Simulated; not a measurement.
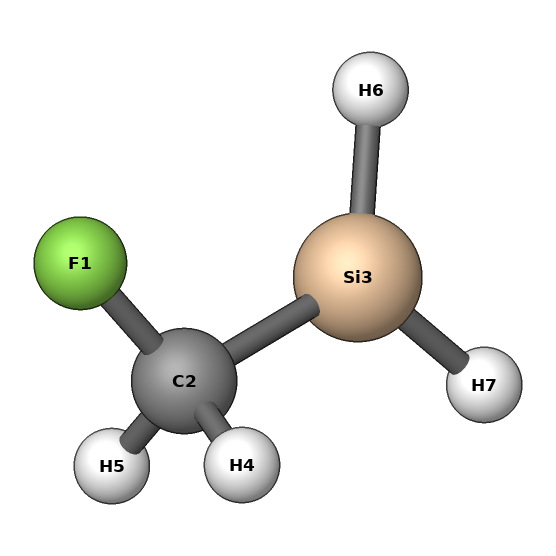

The questions are on Mulliken charges. The species has charge +1 and is a spin singlet. The geometry was computed by an optimisation with PBE0-D4/def2-TZVP. No frequency run is at hand to confirm it as a minimum. Method: RKS PBE0-D4/def2-TZVP.

Give the Mulliken charges atom by atom.

```csv
atom,value (e)
F1,−0.14
C2,−0.09
Si3,0.54
H4,0.20
H5,0.20
H6,0.15
H7,0.14
```

Mulliken values depend strongly on the basis set and can even reverse the polarity of a bond.

Time and hardware: the PBE0-D4/def2-TZVP relaxation behind this (7 atoms in its input) took 8.5 s of wall time on 2 threads of Intel Xeon 6975P-C. The host was shared, so the time is rough. The program was a development build.
